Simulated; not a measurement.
# Chromium, diamond under PBE: ground state and equation of state

Aim: take chromium in the diamond structure, relax it, solve it on a dense k-mesh, switch on spin-orbit coupling, then scale the cell to 7 volumes from 88 to 112 % of the relaxed one and try a fit of the equation of state. The start is ferromagnetic. The k-meshes are 11×11×11 for the relaxation; 17×17×17 for the dense run; 11×11×11 for spin-orbit coupling; 17×17×17 for the volumes.

This is Cr in the diamond structure; at room conditions it is bcc.

Program: an electronic-structure code. Level of theory: DFT PBE, plane waves (420 eV) with PAW, scalar-relativistic. These are calculated values, not measurements.

### 1 Starting point

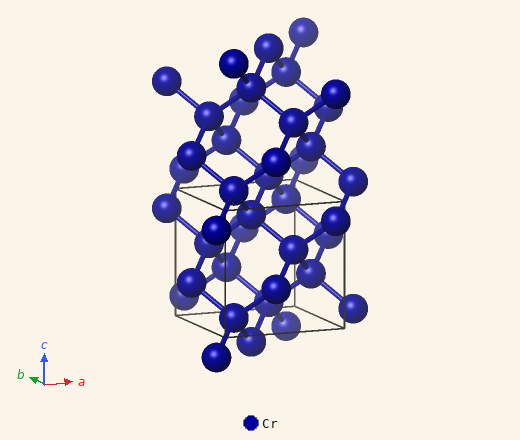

Start, viewed slightly off an axis; chromium blue. 1×1×2 conventional cells are drawn; the run uses a primitive one. Any atoms on the faces are drawn again on the opposite ones, and bonded neighbours outside are added.

Coordinates:

```cif
data_structure
_symmetry_space_group_name_H-M 'Fd-3m:1'
_symmetry_Int_Tables_number 227
_cell_length_a 5.0595
_cell_length_b 5.0595
_cell_length_c 5.0595
_cell_angle_alpha 90.000
_cell_angle_beta 90.000
_cell_angle_gamma 90.000
_cell_volume 129.52
loop_
_atom_site_label
_atom_site_type_symbol
_atom_site_symmetry_multiplicity
_atom_site_Wyckoff_symbol
_atom_site_fract_x
_atom_site_fract_y
_atom_site_fract_z
_atom_site_occupancy
Cr1 Cr 8 b 0.75000 0.75000 0.75000 1
```

Starting moments (μB): +1.5 ×2.

### 2 Geometry optimisation

Contents of input.yaml:

```yaml
crystal:
  lattice:
    - [0.0, 2.5297724266, 2.5297724266]
    - [2.5297724266, 0.0, 2.5297724266]
    - [2.5297724266, 2.5297724266, 0.0]
  atoms:
    - { symbol: Cr, position: [0.125, 0.125, 0.125], spin: 1.5 }
    - { symbol: Cr, position: [0.875, 0.875, 0.875], spin: 1.5 }
hamiltonian:
  xc: pbe
  pseudopotentials:
    kind: paw
    paw:
      Cr: "pseudopotentials/Cr.paw"
basis:
  ecutwfc: 420
  fft_grid_basis: typed
kpoints:
  mp_grid: { grid: [11, 11, 11], shift: [0, 0, 0] }
magnetization:
  spin_polarized: true
scf:
  occupations: { method: fermi_dirac, width: 0.05 }
relax:
  max_steps: 60
  f_tol: 0.01
  cell: {}
```

Log:

```text
Engine: dft, x86_64-unknown-linux-gnu
Pseudopotentials: kind: paw
Pseudopotential: Cr, paw, valence charge 14, recommended cutoff 420 eV (normal), <dir>
Functional definition: PBE
  parameter kappa = 0.804
  parameter beta = 0.06672455060314922
  exchange = pbe_x(kappa = kappa, mu = beta*pi^2/3)
  correlation = pbe_c(beta = beta)
Crystal: 2 atoms, lattice volume = 32.380 Å³
Basis set: ecut = 420 eV, 609 PW (Γ), exchange–correlation on 48×48×48 points (8 copies of the dense FFT grid, shifted against one another)
Bands: 20, of which v1, the nominal top of the filled ones, is band 14 counted from 1 (13 counted from 0)
Symmetry: 48 space group operations
Space group: Fd-3m (ITA 227), of the structure as read, at distance tolerance 3.2e-5 Å
Magnetic group: BNS 227.128 (UNI 1630), of the structure as read, at distance tolerance 3.2e-5 Å
k-points: 56 of 1331
Non-local potential: Cr, projectors of the file, l = 0: 3, l = 1: 2, l = 2: 3, l = 3: 1
PAW form: soft (Blöchl's): semilocal exchange-correlation on the pseudo side does not see the compensation charge
PAW one-centre angular grid: Cr, 590 points (default); XC on 64 Gauss nodes
Initial density: superposition of atomic densities (chi_scale 0.1, normalization cell)
Starting moments: Σ|m| = 3 μB on 2 of 2 sites
Initial wavefunctions: pseudopotential atomic-orbital guess
Functional: x = pbe(κ = 0.804, μ = 0.2195149727645171), c = pbe(β = 0.06672455060314922)
SCF iter   1: F=—  HF=-6752.895799 eV  |F-HF|=—  |Δ(HF+E_count)|=         —  Δρ=8.78e-2 (↑8.78e-2 ↓3.89e-2)  dr2=4.19e0  dr2_m=2.24e-1  M=2.274 μB ∫|m|=2.274 μB  β_m=0.30  ethr=3.10e-3  ⟨swp⟩=3.1  Hψ=8288  notcnv=0
Mixer restart at iter 1: flushing history
preconditioner: auto → Kerker (q_TF=auto, 2.663 Å⁻¹)  [metal: Δε(μ)=0.007 eV  Ē_g=4.632 eV  σ=0.050 eV  W_gap=0.03  n_scr=14 (ndim 8)  ℏωp=22.6 eV  f_vac=0.000  D(μ)=3.71/eV (n_scr^D=58)]
spin=Collinear: Kerker preconditioning applied to the charge; magnetization (m = ρ↑ − ρ↓) channel mixes plain (no charge-response kernel on spin).
SCF iter   2: F=—  HF=-6751.203857 eV  |F-HF|=—  |Δ(HF+E_count)|=    1.69e0  Δρ=4.84e-2 (↑4.84e-2 ↓1.73e-2)  dr2=1.03e0  dr2_m=1.15e-1  M=2.209 μB ∫|m|=2.209 μB  β_m=0.43  ethr=3.10e-3  ⟨swp⟩=2.9  Hψ=5088  notcnv=0  defer=48
SCF iter   3: F=—  HF=-6750.856049 eV  |F-HF|=—  |Δ(HF+E_count)|=   3.48e-1  Δρ=1.62e-2 (↑1.62e-2 ↓1.46e-2)  dr2=4.01e-2  dr2_m=4.56e-2  M=2.031 μB ∫|m|=2.031 μB  β_m=0.72  ethr=3.10e-3  ⟨swp⟩=2.1  Hψ=3629  notcnv=0  defer=48
SCF iter   4: F=—  HF=-6751.139639 eV  |F-HF|=—  |Δ(HF+E_count)|=         —  Δρ=3.18e-2 (↑2.60e-2 ↓3.18e-2)  dr2=2.14e-2  dr2_m=2.47e-1  M=1.088 μB ∫|m|=1.088 μB  β_m=0.72  ethr=1.43e-4  ⟨swp⟩=2.8  Hψ=5103  notcnv=0  defer=43
Mixer restart at iter 4: flushing history
SCF iter   5: F=—  HF=-6751.144573 eV  |F-HF|=—  |Δ(HF+E_count)|=   4.93e-3  Δρ=2.17e-2 (↑2.04e-2 ↓2.17e-2)  dr2=5.02e-3  dr2_m=1.31e-1  M=0.724 μB ∫|m|=0.724 μB  β_m=0.48  ethr=7.65e-5  ⟨swp⟩=1.8  Hψ=2960  notcnv=0  defer=43
SCF iter   6: F=—  HF=-6751.149125 eV  |F-HF|=—  |Δ(HF+E_count)|=   4.55e-3  Δρ=7.40e-3 (↑5.81e-3 ↓7.40e-3)  dr2=1.22e-3  dr2_m=1.29e-2  M=0.301 μB ∫|m|=0.301 μB  β_m=0.71  ethr=1.79e-5  ⟨swp⟩=2.5  Hψ=4328  notcnv=0  defer=43
SCF iter   7: F=—  HF=-6751.151045 eV  |F-HF|=—  |Δ(HF+E_count)|=   1.92e-3  Δρ=1.28e-3 (↑1.05e-3 ↓1.28e-3)  dr2=1.39e-3  dr2_m=4.12e-5  M=0.059 μB ∫|m|=0.059 μB  β_m=0.75  ethr=4.36e-6  ⟨swp⟩=2.0  Hψ=4473  notcnv=0  defer=50
SCF iter   8: F=—  HF=-6751.151257 eV  |F-HF|=—  |Δ(HF+E_count)|=   2.12e-4  Δρ=1.54e-3 (↑1.50e-3 ↓1.54e-3)  dr2=7.49e-6  dr2_m=6.81e-4  M=0.069 μB ∫|m|=0.069 μB  β_m=0.88  ethr=4.36e-6  ⟨swp⟩=2.1  Hψ=3063  notcnv=0  defer=51
SCF iter   9: F=—  HF=-6751.151371 eV  |F-HF|=—  |Δ(HF+E_count)|=   1.14e-4  Δρ=1.83e-4 (↑1.15e-4 ↓1.83e-4)  dr2=7.75e-6  dr2_m=3.70e-6  M=0.008 μB ∫|m|=0.008 μB  β_m=0.94  ethr=2.67e-8  ⟨swp⟩=2.7  Hψ=4236  notcnv=0  defer=49
SCF iter  10: F=—  HF=-6751.151158 eV  |F-HF|=—  |Δ(HF+E_count)|=   2.13e-4  Δρ=5.13e-5 (↑5.13e-5 ↓2.91e-5)  dr2=7.36e-7  dr2_m=4.04e-7  M=0.003 μB ∫|m|=0.003 μB  β_m=0.97  ethr=2.67e-8  ⟨swp⟩=2.6  Hψ=3409  notcnv=0  defer=46
SCF iter  11: F=—  HF=-6751.151158 eV  |F-HF|=—  |Δ(HF+E_count)|=   3.32e-7  Δρ=9.26e-6 (↑9.26e-6 ↓6.04e-6)  dr2=7.73e-8  dr2_m=2.62e-9  M=0.000 μB ∫|m|=0.000 μB  β_m=0.98  ethr=2.63e-9  ⟨swp⟩=2.0  Hψ=2904  notcnv=0  defer=46
SCF iter  12: F=—  HF=-6751.151158 eV  |F-HF|=—  |Δ(HF+E_count)|=   4.59e-9  Δρ=3.37e-6 (↑3.37e-6 ↓2.93e-6)  dr2=1.53e-9  dr2_m=2.47e-9  M=-0.000 μB ∫|m|=0.000 μB  β_m=0.99  ethr=2.76e-10  ⟨swp⟩=2.0  Hψ=2875  notcnv=0  defer=46
SCF iter  13: F=—  HF=-6751.151158 eV  |F-HF|=—  |Δ(HF+E_count)|=   2.90e-9  Δρ=6.04e-7 (↑6.04e-7 ↓5.52e-7)  dr2=4.05e-11  dr2_m=8.68e-11  M=0.000 μB ∫|m|=0.000 μB  β_m=1.00  ethr=5.47e-12  ⟨swp⟩=2.5  Hψ=3388  notcnv=0  defer=46
SCF iter  14: F=-6751.151158 eV  HF=-6751.151158 eV  |F-HF|=1.82e-12  |Δ(HF+E_count)|=  8.55e-11  Δρ=7.04e-8 (↑7.04e-8 ↓3.18e-8)  dr2=2.35e-12  dr2_m=2.98e-13  M=0.000 μB ∫|m|=0.000 μB  ethr=1.00e-12  ⟨swp⟩=1.0  Hψ=5334  notcnv=0
WARN: the starting moments were not kept: the SCF closed with an absolute magnetisation of 3.0e-6 μB, where they sum to 3 μB in size (2 sites). That is at most 0.1 of that sum. Measured as dr2_m measures the in/out step, that magnetisation stands 3.3e-12 eV from none, at or under the dr2_threshold of 1.0e-7 eV: it is no larger than a step whose dr2_m would equal this threshold. The system may hold no moment; this SCF shows only that its start led to no more than that. To try another start: raise the starting moments (crystal.atoms[].spin, magnetization.per_species, magnetization.initial_magnetization, or on a non-collinear deck that types none of these the spinor_matrix: blocks that start its atoms; where the total moment is fixed, keep their sum and leave initial_magnetization as it is; typed ones take the place of any that the run laid by itself, positive ones on a crystal's lanthanoids without a Hubbard term where scf.initial_density.shell_occupations: [] is typed) or, if the notice of its spin-set hold's release reads "site moments contracting" or "site moments show no strong build", lengthen the hold (scf.mixing.spin_hold: { on: { confirm: 4 } }). Each may lead to a state that holds a moment. A second SCF, from the converged charge density, with the starting moments and any scf.initial_density.shell_occupations laid on it anew, would have followed, and was not run: the deck does not ask for one (magnetization.retry_lost_moments is false, the default). To let it run, set magnetization.retry_lost_moments: true and run the deck again, where that key's refused combinations let it; where memory then withholds it, that run's warning says so.
SCF 1 converged in 14 iterations: F = -6751.151158 eV  dr2 = 2.35e-12
relax step   1: F+E_penalty+E_count = -6751.15115828 eV  Δ(F+E_penalty+E_count) = +0.000e0 eV  max|allowed force component| = 5.551e-17 eV/Å  Δτ_max = 0.0000 Å  P = +2.276 GPa  Ω = 32.380 Å³  (14 SCF iters, dr2 threshold 1.00e-7 eV, accepted)
[... 18 lines left out ...]
relax step   2: F+E_penalty+E_count = -6751.15481113 eV  Δ(F+E_penalty+E_count) = -3.653e-3 eV  max|allowed force component| = 5.366e-16 eV/Å  Δτ_max = 0.0000 Å  P = +1.075 GPa  Ω = 32.740 Å³  energy of the carried Pulay correction = -9.970e-5 eV  (9 SCF iters, dr2 threshold 2.00e-7 eV, accepted)
[... 14 lines left out ...]
relax step   3: F+E_penalty+E_count = -6751.15584321 eV  Δ(F+E_penalty+E_count) = -1.032e-3 eV  max|allowed force component| = 7.957e-16 eV/Å  Δτ_max = 0.0000 Å  P = +0.026 GPa  Ω = 33.069 Å³  energy of the carried Pulay correction = -1.899e-4 eV  (9 SCF iters, dr2 threshold 2.00e-7 eV, accepted)
[... 14 lines left out ...]
relax step   4: F+E_penalty+E_count = -6751.15603537 eV  Δ(F+E_penalty+E_count) = -1.922e-4 eV  max|allowed force component| = 5.736e-16 eV/Å  Δτ_max = 0.0000 Å  P = +0.027 GPa  Ω = 33.069 Å³  stress off target by 2.73e-2 GPa  SCF on the basis re-selected at this cell (its energy is not comparable with the rows above)  (8 SCF iters)
basis re-selected at this cell: Δ(F+E_penalty+E_count) = -1.922e-4 eV, ΔP = +0.001 GPa vs the last step (what re-selecting the basis moved, of the pressure what is left beyond the Pulay correction that the steps carried, after the strain that the cell walked since its last selection, with what the two solves' SCF thresholds leave and, on support functions, any second-order correction that the steps lacked; it is no measure of the basis error at this ecutwfc). The dense FFT grid was sized anew with the basis: this SCF ran on 25×25×25 points, the steps before it on 24×24×24, so part of this shift can come from that change (see relax.cell in the input reference). This SCF's stress stands 2.73e-2 GPa from its target on what of the cell is left free (relax.cell.stress_tol is 5.00e-2 GPa) and its largest allowed force component is 5.74e-16 eV/Å (relax.f_tol is 1.00e-2 eV/Å): within both
SCF converged after 8 iterations
Magnetization: 0.0000 μB (14.0000 up, 14.0000 down)
Absolute magnetization: 0.0000 μB (∫|ρ↑−ρ↓|, with the PAW one-centre terms)
Spin contamination: 0.0000 ħ² per cell (⟨S²⟩ above its minimum at these occupations)
Per-site moments (μB) at R_I (Å): [(7.828875652318107e-8, 0.9100881741547305), (7.82887567578618e-8, 0.9100881741547305)]
Free energy (F): -6751.156035 eV
Harris-Foulkes:  -6751.156035 eV  (|F-HF|=7.28e-12)
Internal energy: -6751.122088 eV  (E = F + TS)
E sigma→0 (E₀):  -6751.139062 eV
Entropy (-TS):   -0.033947 eV (-16.974 meV/atom)
Fermi energy:    12.164757 eV
--- Per-component energies (eV) ---
  E_band       = -466.391484
  E_kinetic    = 690.840424
  E_local      = -3424.646075  (includes V_loc(G=0)·N_el)
  E_nonlocal   = 169.132386
  E_hartree    = 1473.005807
  E_xc         = -276.390224
  E_vxc        = -352.359085  (∫ρ·V_xc dr)
  E_paw        = -2399.196766  (= ΣΔE_a)
  E_vpaw       = -495.371433  (= ΣTr[D̂ρ^β])
  E_aug_tail   = 0.000881  (compensation charges beyond the density's cutoff)
  E_ewald      = -2983.868521
  E_smearing   = -0.033947  (= −TS)
  E_closure    = 0.000000  (closes the sum)
  Σ components = -6751.156035   (vs F -6751.156035, Δ=0.00e0)
--- Forces (eV/Å), atoms counted from 1 ---
  atom   1  Cr     0.00000000    -0.00000000    -0.00000000
  atom   2  Cr    -0.00000000     0.00000000     0.00000000
  max |Σ_I F_I| component: 7.40e-17 eV/Å
--- Stress (GPa, compression-positive) ---
        0.027291      -0.000000       0.000000
       -0.000000       0.027291       0.000000
        0.000000      -0.000000       0.027291
  P = ⅓ Tr σ = 0.0273 GPa (0.273 kbar)
--- Relaxed structure (3 steps of the walk, 3 accepted, 1 SCFs on fresh bases) ---
  F+E_penalty+E_count = -6751.15603537 eV   max|allowed force component| = 5.736e-16 eV/Å   (the final SCF, on the basis selected at the relaxed cell)
  cell:  # Å, volume = 33.0687 Å³
    - [3.8215290246716894e-34, 2.5475861931371107, 2.5475861931371107]
    - [2.5475861931371107, 1.630519050526589e-33, 2.5475861931371107]
    - [2.5475861931371107, 2.5475861931371107, -1.2993198683883753e-33]
  atoms:
    - { symbol: Cr, position: [0.12500000000000003, 0.12500000000000003, 0.12500000000000003] }
    - { symbol: Cr, position: [0.8750000000000001, 0.8750000000000001, 0.8750000000000001] }
```

It took 27 s on 1 thread of an x86-64 CPU, shared host; peak memory 0.47 GiB.

The steps of the relaxation:

| step | energy change (meV/atom) | largest force (eV/Å) | pressure (GPa) | volume (Å³/atom) |
| --- | --- | --- | --- | --- |
| 1 | 0.00 | 0.0000 | 2.28 | 16.190 |
| 2 | -1.83 | 0.0000 | 1.07 | 16.370 |
| 3 | -2.34 | 0.0000 | 0.03 | 16.534 |
| 4 | -2.44 | 0.0000 | 0.03 | 16.534 |

Steps that repeat a cell are solved on a basis chosen anew, so their changes of energy are no gain of the relaxation.

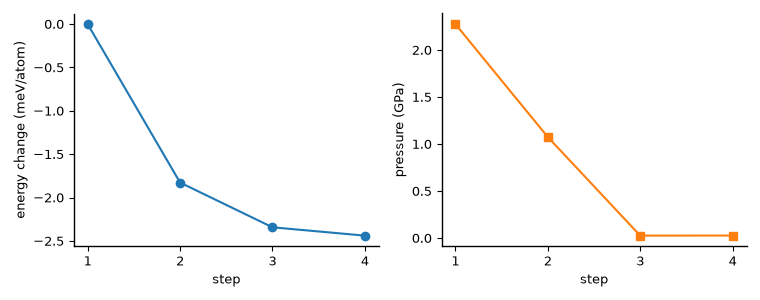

Energy and pressure over the accepted steps.

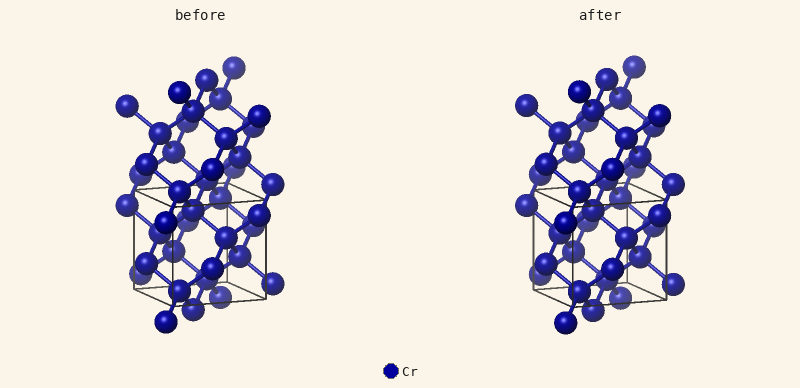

The structure before (left) and after (right), drawn at the same scale. The cells drawn are those of the first picture.

The cell of the run, before and after:

|  | before | after | change |
| --- | --- | --- | --- |
| a (Å) | 3.578 | 3.603 | +0.7 % |
| b (Å) | 3.578 | 3.603 | +0.7 % |
| c (Å) | 3.578 | 3.603 | +0.7 % |
| volume (Å³/atom) | 16.190 | 16.534 | +2.1 % |
| shortest distance (Å) | 2.191 | 2.206 | +0.7 % |
| space group (spins left aside) | Fd-3m | Fd-3m | same |

### 3 Single point on a dense mesh

Contents of input.yaml:

```yaml
crystal:
  lattice:
    - [0.0, 2.5475861931, 2.5475861931]
    - [2.5475861931, 0.0, 2.5475861931]
    - [2.5475861931, 2.5475861931, 0.0]
  atoms:
    - { symbol: Cr, position: [0.125, 0.125, 0.125], spin: 1.5 }
    - { symbol: Cr, position: [0.875, 0.875, 0.875], spin: 1.5 }
hamiltonian:
  xc: pbe
  pseudopotentials:
    kind: paw
    paw:
      Cr: "pseudopotentials/Cr.paw"
basis:
  ecutwfc: 420
  fft_grid_basis: typed
kpoints:
  mp_grid: { grid: [17, 17, 17], shift: [0, 0, 0] }
magnetization:
  spin_polarized: true
scf:
  occupations: { method: fermi_dirac, width: 0.05 }
```

Log, cut to the lines that bear on the results:

```text
[...]
[... 3 set-up lines as earlier in the session ...]
[...]
Crystal: 2 atoms, lattice volume = 33.069 Å³
Basis set: ecut = 420 eV, 645 PW (Γ)
Bands: 20, of which v1, the nominal top of the filled ones, is band 14 counted from 1 (13 counted from 0)
[... 2 set-up lines as earlier in the session ...]
Magnetic group: BNS 227.128 (UNI 1630), of the structure as read, at distance tolerance 3.2e-5 Å
k-points: 165 of 4913
[...]
Starting moments: Σ|m| = 3 μB on 2 of 2 sites
[...]
SCF iter   1: F=—  HF=-6753.436530 eV  |F-HF|=—  |Δ(HF+E_count)|=         —  Δρ=1.18e-1 (↑1.18e-1 ↓3.08e-2)  dr2=4.29e0  dr2_m=1.05e0  M=1.358 μB ∫|m|=1.358 μB  β_m=0.30  ethr=3.10e-3  ⟨swp⟩=3.0  Hψ=24286  notcnv=0
[...]
spin=Collinear: Kerker preconditioning applied to the charge; magnetization (m = ρ↑ − ρ↓) channel mixes plain (no charge-response kernel on spin).
[...]
SCF iter  23: F=-6751.155763 eV  HF=-6751.155763 eV  |F-HF|=1.82e-12  |Δ(HF+E_count)|=  1.63e-10  Δρ=6.64e-8 (↑6.64e-8 ↓4.81e-8)  dr2=1.36e-12  dr2_m=5.57e-13  M=0.000 μB ∫|m|=0.000 μB  ethr=1.00e-12  ⟨swp⟩=1.0  Hψ=15926  notcnv=0
[...]
WARN: the starting moments were not kept: 1 of 2 ended reversed and 1 kept their direction, counting a site from 0.1 of the cell's largest site moment. The largest reversed, site 0 (counted from 0, in the order of the report's site_moments_mub), started with +1.5 μB and closes at -2.0e0 [...]
SCF converged after 2 iterations
Magnetization: -0.0000 μB (14.0000 up, 14.0000 down)
Absolute magnetization: 4.5895 μB (∫|ρ↑−ρ↓|, with the PAW one-centre terms)
Spin contamination: 1.7244 ħ² per cell (⟨S²⟩ above its minimum at these occupations)
Per-site moments (μB) at R_I (Å): [(-2.025880156725801, 0.9100881741414737), (2.025879653312763, 0.9100881741414737)]
Free energy (F): -6751.470161 eV
[...]
E sigma→0 (E₀):  -6751.464868 eV
Entropy (-TS):   -0.010584 eV (-5.292 meV/atom)
Fermi energy:    12.351001 eV
[...]
--- Band table (eV; the first three rows and the last of 330) ---
[... band rows left out ...]
[...]
```

Run time: 2.7 min. Hardware: 1 thread of an x86-64 CPU, shared host; peak memory 0.94 GiB.

### 4 A two-component run at the same geometry

Contents of input.yaml:

```yaml
crystal:
  lattice:
    - [0.0, 2.5475861931, 2.5475861931]
    - [2.5475861931, 0.0, 2.5475861931]
    - [2.5475861931, 2.5475861931, 0.0]
  atoms:
    - { symbol: Cr, position: [0.125, 0.125, 0.125], spin: -2.026, spin_axis: [0, 0, 1] }
    - { symbol: Cr, position: [0.875, 0.875, 0.875], spin: 2.026, spin_axis: [0, 0, 1] }
hamiltonian:
  xc: pbe
  pseudopotentials:
    kind: paw_fr
    paw:
      Cr: "pseudopotentials/Cr.paw"
basis:
  ecutwfc: 420
  fft_grid_basis: typed
kpoints:
  mp_grid: { grid: [11, 11, 11], shift: [0, 0, 0] }
magnetization:
  noncollinear: true
  spin_orbit: true
scf:
  occupations: { method: fermi_dirac, width: 0.05 }
```

Log, cut to the lines that bear on the results:

```text
[...]
Pseudopotentials: kind: paw_fr
Pseudopotential: Cr, paw_fr, valence charge 14, recommended cutoff 420 eV (normal), <dir>
[... 1 set-up line as earlier in the session ...]
[...]
Crystal: 2 atoms, lattice volume = 33.069 Å³
Basis set: ecut = 420 eV, 645 PW (Γ)
Bands: 36, of which v1, the nominal top of the filled ones, is band 28 counted from 1 (27 counted from 0)
Symmetry: 8 space group operations + 8 with time reversal
Magnetic group: BNS 141.556 (UNI 1216), of the structure as read, at distance tolerance 3.2e-5 Å
k-points: 201 of 1331
Projection manifold: j_resolved (fully-relativistic pseudo-atomic orbitals)
[...]
Starting moments: Σ|m| = 4.052 μB on 2 of 2 sites
[...]
spin=Noncollinear: Kerker preconditioning applied to the charge; magnetization (m_x, m_y, m_z) channels mix plain (no charge-response kernel on spin).
[...]
spin-set hold released at iteration 5 (site moments contracting): the magnetisation degrees of freedom join the quasi-Newton model from the next iteration; the mixer history was flushed
[...]
SCF iter  11: F=-6751.702751 eV  HF=-6751.702751 eV  |F-HF|=3.55e-8  |Δ(HF+E_count)|=   5.51e-7  Δρ=1.63e-5  dr2=8.16e-8  dr2_m=3.43e-9  ethr=3.57e-10  |M|=9.02e-17 ∫|m|=4.58e0 μB  |m|>n=0.0e0 m-floor=0.0e0 τ_xc=1.1e-3 mc-row=0.0e0  ⟨swp⟩=1.9  Hψ=19607  notcnv=0
[...]
SCF converged after 11 iterations
Magnetization: |M| = 0.0000 μB,  M = (-0.0000, -0.0000, -0.0000) μB
Absolute magnetization: 4.5834 μB (∫|m|, with the PAW one-centre terms)
  site 0: m = (+0.0000, -0.0000, -2.0231) μB, |m| = 2.0231 μB  (R = 0.91 Å)
  site 1: m = (-0.0000, +0.0000, +2.0231) μB, |m| = 2.0231 μB  (R = 0.91 Å)
Free energy (F): -6751.702751 eV
[...]
E sigma→0 (E₀):  -6751.697565 eV
Entropy (-TS):   -0.010371 eV (-5.186 meV/atom)
Fermi energy:    12.352042 eV
[...]
```

It took 79 s on 1 thread of an x86-64 CPU, shared host; peak memory 0.82 GiB.

With and without spin-orbit coupling:

|  | scalar-relativistic | with spin-orbit coupling |
| --- | --- | --- |
| k-mesh | 17×17×17 | 11×11×11 |
| gap on the mesh | none (levels filled in part) | none (levels filled in part) |
| magnetic state | antiferromagnetic | antiferromagnetic |

The meshes differ, so small differences between the columns need not come from spin-orbit coupling.

[end of part 1 of 2]
